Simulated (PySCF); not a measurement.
## Cf⁺: atomic calculation

Cf⁺, configuration 1s2 2s2 2p6 3s2 3p6 3d10 4s2 4p6 4d10 4f14 5s2 5p6 5d10 5f10 6s2 6p6 7s1, multiplicity 6. Computed at this level: unrestricted LDA, cc-pVDZ-X2C, spin-free X2C-1e, Gaussian nucleus (PySCF).

**Summary**

| quantity | value |
| --- | --- |
| outcome | converged |
| total energy | −32926.6489 hartree |
| ⟨S²⟩ | 8.751 |
| ⟨L²⟩ | 34.01 |
| SCF iterations | 6 |
| hardware | 1 CPU thread, shared host |
| CPU time | 3 s (integrals apart) |

**Remarks**

⟨L²⟩ departs from that of the intended term, so the determinant mixes terms.

**Input**
```python
from pyscf import gto, scf, dft, mp, cc
import basis_set_exchange as bse
mol = gto.M(atom="Cf 0 0 0", charge=1, spin=5, symmetry="D2h",
            basis=gto.basis.parse(bse.get_basis("cc-pVDZ-X2C", elements=["Cf"], fmt="nwchem")),
            nucmod="G")
mf = dft.UKS(mol, xc="LDA,VWN").sfx2c1e()
mf.irrep_nelec = {'Ag': (13, 12), 'B1g': (3, 3), 'B2g': (3, 3), 'B3g': (3, 3), 'Au': (2, 1), 'B1u': (9, 7), 'B2u': (9, 9), 'B3u': (9, 8)}
mf.kernel()
```

The script is an equivalent of what the driver set up; the driver started from orbitals of its own, so the log can be shorter than this script's would be, and it computed the properties (radii, ⟨L²⟩, response) afterwards. It held the occupations shell by shell, which the script's counts by irreducible representation don't always enforce.

**Log (extracts)**
```
damping factor = 0
level_shift factor = 0
DIIS = <class 'pyscf.scf.diis.CDIIS'>
diis_start_cycle = 1
diis_space = 10
diis_damp = 0
SCF conv_tol = 1e-09
SCF conv_tol_grad = None
number electrons alpha = 51  beta = 46
XC functionals = LDA,VWN
    P. A. M. Dirac.,  Math. Proc. Cambridge Philos. Soc. 26, 376 (1930)
    F. Bloch.,  Z. Phys. 57, 545 (1929)
    S. H. Vosko, L. Wilk, and M. Nusair.,  Can. J. Phys. 58, 1200 (1980)
cycle= 1 E= -32926.6385320257  delta_E= -0.0204  |g|= 0.256  |ddm|= 0.695
cycle= 2 E= -32926.6103567511  delta_E= 0.0282  |g|= 0.488  |ddm|= 0.386
cycle= 3 E= -32926.6489290515  delta_E= -0.0386  |g|= 0.00302  |ddm|= 0.239
cycle= 4 E= -32926.648930158  delta_E= -1.11e-06  |g|= 0.00215  |ddm|= 0.00455
cycle= 5 E= -32926.6489311589  delta_E= -1e-06  |g|= 2.38e-05  |ddm|= 0.00155
cycle= 6 E= -32926.6489311591  delta_E= -1.75e-10  |g|= 1.6e-06  |ddm|= 9.24e-05
converged SCF energy = -32926.6489311591  <S^2> = 8.751064  2S+1 = 6.0003547
```

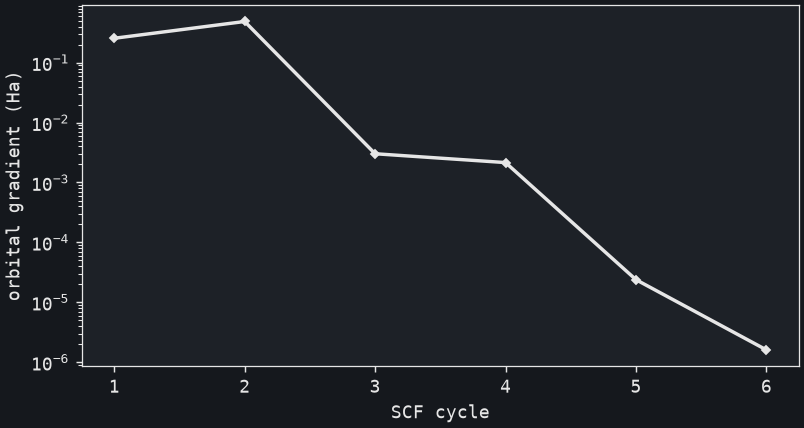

Convergence: orbital gradient against the SCF cycle. The residual falls almost steadily, with no more than small rises or pauses. It goes from 0.26 to 1.6×10⁻⁶ in 6 steps.

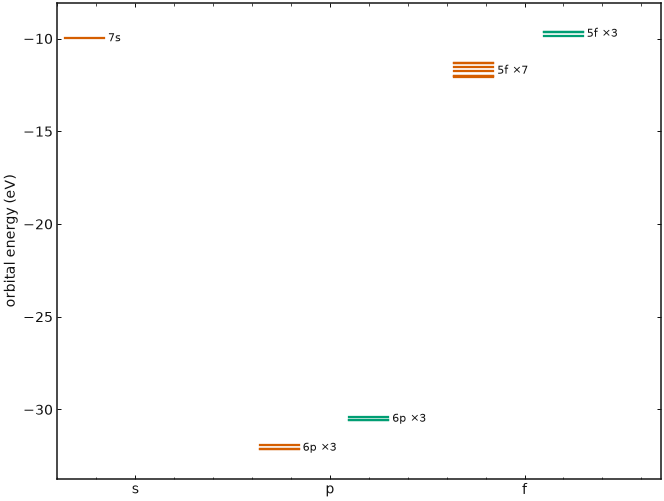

Orbital energies of the mean field, from the top down to −32.2 eV, by angular momentum, α spin at the left of each column and β at the right; ×n counts the orbitals under one label. The highest filled orbital is 5f β at −9.67 eV, the lowest empty one f β at −9.52 eV.
